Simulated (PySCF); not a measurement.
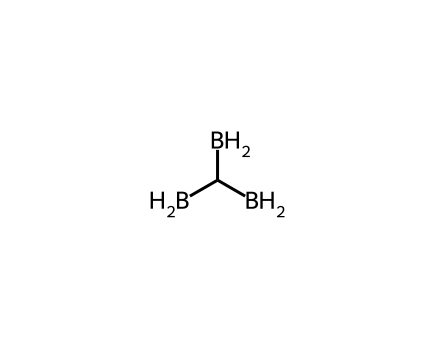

(Drawn from a calculation with PySCF.)

2D structure.

Q: Write the SMILES.

A: BC(B)B

Q: What is the molecular formula?

A: CH7B3.

Q: An optimisation with PBE0-D3(BJ)/def2-SVP gave a structure of which point group?

A: C3v.

Run time: the PBE0-D3(BJ)/def2-SVP geometry optimisation behind this (11 atoms in its input) took 21 s (wall time) on one thread (processor not recorded).
